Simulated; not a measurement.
# InP(110): what the surface adds to the bands

A film of InP (space group F4̄3m) with (110) faces, 7 atomic planes thick (a = 4.150 Å and b = 5.869 Å in the plane). Left: states weighed by their share in the top layers of the slab and the vacuum above. Right: by their share in a slice in the middle. Computed with PBEsol (a plane-wave cutoff of 420 eV and 6 × 6 × 1 k-points). Zero is the highest filled state on the path.

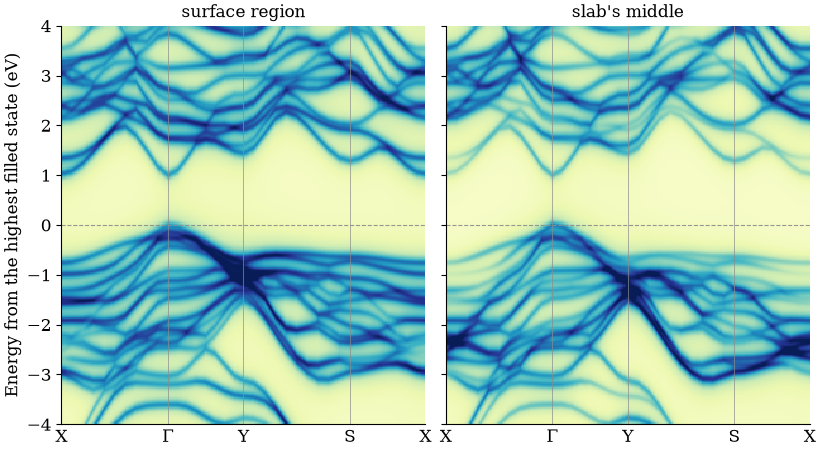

Some levels have almost nothing in the middle of the slab. At the labelled points these stand out:

| point | energy (eV) | weight in the two outer regions (%) | weight in the middle region (%) |
| --- | --- | --- | --- |
| X | −0.99 | 93 | 7 |
| S | 3.06 | 91 | 9 |
| X | −1.57 | 90 | 10 |
| X | −2.92 | 90 | 10 |

A surface state looks like this in a slab calculation. With only 7 planes, though, a film level with a node in the middle can look much the same. For comparison, half of all levels shown have more than 59 % of their weight in the outer regions and more than 41 % in the middle one. In a film of 7 planes other surface states can reach the middle too and so miss this list.

Bulk bands come out as bundles of lines, one for each standing wave across the film, where a thick crystal would show a filled area. For this picture levels are drawn 140 meV wide (full width at half height), and joined by number between the computed points, so a crossing can look like a narrow gap; dark means much weight. Each panel has its own colour scale. The run has no spin–orbit coupling, which matters for In.

Measured cost: 2.8 min on 4 threads of Intel Xeon at 2.50GHz (Skylake/Cascade Lake), shared host (SCF, states at listed k-points and DOS, PBEsol, InP, 14 atoms, k-mesh 6×6×1, cutoff 420 eV).
